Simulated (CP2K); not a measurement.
**PM3 run of C2H4AlFO (SMILES C=C[O][AlH][F])**

What is the energy change on altering one bond length of C2H4AlFO at PM3? 

Program for the calculation: CP2K 2026.2.

3 further runs of the same task are left out: 1 that didn't finish, 2 set aside as unsound or not needed.

### Step 1. The structure to begin with

The species is C2H4AlFO (9 atoms), meant as a singlet with charge 0. SMILES: `C=C[O][AlH][F]`. Geometry: relaxed at PBE0-D4/def2-TZVP. This is one conformer, not always the lowest.

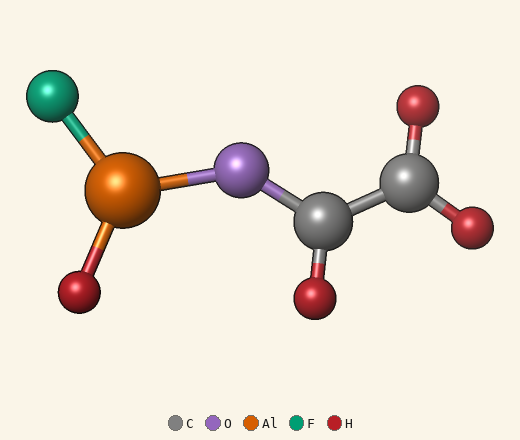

The structure, seen from a chosen angle (carbon grey, oxygen purple, aluminium orange, fluorine teal, hydrogen red).

### Step 2. A single-point energy at PM3

Contents of qs.inp:

```
&FORCE_EVAL
 METHOD QUICKSTEP
 &DFT
  ! Quickstep
  &QS
   METHOD PM3
   EPS_DEFAULT 1.0E-10
   &SE
    &COULOMB
     CUTOFF [angstrom] 50
     RC_RANGE [angstrom] 0
    &END COULOMB
    &EXCHANGE
     CUTOFF [angstrom] 50
     RC_RANGE [angstrom] 0
    &END EXCHANGE
   &END SE
  &END QS
  &POISSON
   PERIODIC NONE
   POISSON_SOLVER ANALYTIC
  &END POISSON
  ! SCF settings
  &SCF
   SCF_GUESS ATOMIC
   EPS_SCF 1.0E-07
   MAX_SCF 80
   &DIAGONALIZATION
    ALGORITHM STANDARD
   &END DIAGONALIZATION
   &MIXING
    METHOD DIRECT_P_MIXING
    ALPHA 0.4
   &END MIXING
  &END SCF
  ! extra output
  &PRINT
   &MOMENTS
    PERIODIC F
    REFERENCE COM
    MAX_MOMENT 1
   &END MOMENTS
   &MO ON
    ENERGIES T
    OCCUPATION_NUMBERS T
    NDIGITS 6
    &EACH
     QS_SCF 0
    &END EACH
    ADD_LAST NUMERIC
   &END MO
   &HIRSHFELD OFF
   &END HIRSHFELD
  &END PRINT
 &END DFT
 &SUBSYS
  &CELL
   ABC 15.6 12.1 14.4
   PERIODIC NONE
  &END CELL
  &COORD
   C     -1.562000    -0.360100     1.103900
   C     -0.728000    -0.312900     0.075500
   O      0.490300     0.256500     0.139600
   Al     1.800800     0.519300    -0.884800
   F      3.087600     1.301600    -0.235000
   H     -1.297700     0.065300     2.064100
   H     -2.527700    -0.832200     0.988500
   H     -0.999000    -0.743100    -0.888800
   H      1.824300     0.059200    -2.380300
  &END COORD
  &TOPOLOGY
   &CENTER_COORDINATES
   &END CENTER_COORDINATES
  &END TOPOLOGY
 &END SUBSYS
&END FORCE_EVAL

&GLOBAL
 PROJECT_NAME qs
 RUN_TYPE ENERGY
 PRINT_LEVEL MEDIUM
&END GLOBAL
```

Started as:

```bash
$ OMP_NUM_THREADS=1 cp2k.psmp -i qs.inp -o qs.out
```

What it wrote:

```text
CP2K| version string:                                       CP2K version 2026.2
[...]
 GLOBAL| Method name                                                        CP2K
[...]
 GLOBAL| Run type                                                         ENERGY
[...]
                             - Atoms:                                          9
[...]
                             - Spherical basis functions:                     24
[...]
 Number of electrons:                                                         28
[...]
     1 P_Mix/Diag. 0.40E+00    0.0     0.79620937       -33.9347892232 -3.39E+01
[...]
    22 DIIS/Diag.  0.51E-07    0.0     0.00000005       -39.8351771810 -6.39E-14
  *** SCF run converged in    22 steps ***
  Core-core repulsion energy [eV]:                           1677.55756176760269
  Core Hamiltonian energy [eV]:                             -1788.79580579102435
  Two-electron integral energy [eV]:                        -1945.46410648487381
  Electronic energy [eV]:                                   -2761.52785903346103
  Total energy [eV]:                                        -1083.97029726585856
  Atomic reference energy [eV]:                              1079.18454710979609
  Heat of formation [kcal/mol]:                              -110.36202912936278
[...]
 SE_DIPOLE| Moment [Debye]          1.04359161       0.77355610       0.94493522
 SE_DIPOLE| Derivative [a.u.]       0.00000000       0.00000000       0.00000000
 ENERGY| Total FORCE_EVAL ( QS ) energy [hartree]            -39.835177180990279
[...]
```

Wall time 0.22 s (1 thread of Arm Neoverse V2, shared host).

### Step 3. The distorted shape

Contents of molecule.inp:

```
&GLOBAL
  PROJECT_NAME molecule
  RUN_TYPE ENERGY
  PRINT_LEVEL MEDIUM
&END GLOBAL
&FORCE_EVAL
  METHOD Quickstep
  &DFT
    &QS
      METHOD PM3
      EPS_DEFAULT 1.0E-10
      &SE
        &COULOMB
          CUTOFF [angstrom] 50
          RC_RANGE [angstrom] 0
        &END COULOMB
        &EXCHANGE
          CUTOFF [angstrom] 50
          RC_RANGE [angstrom] 0
        &END EXCHANGE
      &END SE
    &END QS
    &POISSON
      PERIODIC NONE
      POISSON_SOLVER ANALYTIC
    &END POISSON
    ! SCF settings
    &SCF
      SCF_GUESS ATOMIC
      EPS_SCF 1.0E-07
      MAX_SCF 80
      &DIAGONALIZATION
        ALGORITHM STANDARD
      &END DIAGONALIZATION
      &MIXING
        METHOD DIRECT_P_MIXING
        ALPHA 0.4
      &END MIXING
    &END SCF
    &PRINT
      &MOMENTS
        PERIODIC F
        REFERENCE COM
        MAX_MOMENT 1
      &END MOMENTS
      &MO ON
        ENERGIES T
        OCCUPATION_NUMBERS T
        NDIGITS 6
        &EACH
          QS_SCF 0
        &END EACH
        ADD_LAST NUMERIC
      &END MO
      &HIRSHFELD OFF
      &END HIRSHFELD
    &END PRINT
  &END DFT
  ! structure
  &SUBSYS
    ! vacuum box
    &CELL
      ABC 15.6 12.1 14.9
      PERIODIC NONE
    &END CELL
    &COORD
      C     -1.694140    -0.572784     0.623836
      C     -0.860140    -0.525584    -0.404564
      O      0.358160     0.043816    -0.340464
      Al     1.668660     0.306616    -1.364864
      F      2.955460     1.088916    -0.715064
      H     -1.297700     0.065300     2.064100
      H     -2.659840    -1.044884     0.508436
      H     -1.131140    -0.955784    -1.368864
      H      1.692160    -0.153484    -2.860364
    &END COORD
    &TOPOLOGY
      &CENTER_COORDINATES
      &END CENTER_COORDINATES
    &END TOPOLOGY
  &END SUBSYS
&END FORCE_EVAL
```

Started as:

```bash
$ OMP_NUM_THREADS=1 cp2k.psmp -i molecule.inp -o molecule.out
```

What it wrote:

```text
CP2K| version string:                                       CP2K version 2026.2
[...]
 GLOBAL| Method name                                                        CP2K
[...]
 GLOBAL| Run type                                                         ENERGY
[...]
                             - Atoms:                                          9
[...]
                             - Spherical basis functions:                     24
[...]
 Number of electrons:                                                         28
[...]
     1 P_Mix/Diag. 0.40E+00    0.0     0.80119503       -34.0493896107 -3.40E+01
[...]
    22 DIIS/Diag.  0.53E-07    0.0     0.00000005       -39.7539089417 -7.82E-14
  *** SCF run converged in    22 steps ***
  Core-core repulsion energy [eV]:                           1657.74798206566015
  Core Hamiltonian energy [eV]:                             -1784.82826502352896
  Two-electron integral energy [eV]:                        -1909.35718610622212
  Electronic energy [eV]:                                   -2739.50685807664013
  Total energy [eV]:                                        -1081.75887601097998
  Atomic reference energy [eV]:                              1079.18454710979609
  Heat of formation [kcal/mol]:                               -59.36543946430437
[...]
 SE_DIPOLE| Moment [Debye]          1.17967917       0.76882278       0.73817078
 SE_DIPOLE| Derivative [a.u.]       0.00000000       0.00000000       0.00000000
 ENERGY| Total FORCE_EVAL ( QS ) energy [hartree]            -39.753908941692487
[...]
```

Wall time 0.22 s (1 thread of Arm Neoverse V2, shared host).

### Step 4. Summary of results

At PM3:

```
                                                         quantity            value
                                        first shape: total energy     -39.83518 Eh
                                       first shape: dipole moment           1.61 D
                                         first shape: HOMO energy         -9.54 eV
                                   first shape: heat of formation  -110.4 kcal/mol
                                    distorted shape: total energy     -39.75391 Eh
                                   distorted shape: dipole moment           1.59 D
                                     distorted shape: HOMO energy         -9.44 eV
                               distorted shape: heat of formation   -59.4 kcal/mol
energy change with the C1–H6 bond stretched from 1.083 to 1.624 Å         2.211 eV
```

With the C1–H6 bond stretched from 1.083 to 1.624 Å the energy rises by 2.21 eV (213 kJ/mol). The first shape isn't relaxed at this level, so the change isn't measured from a minimum.
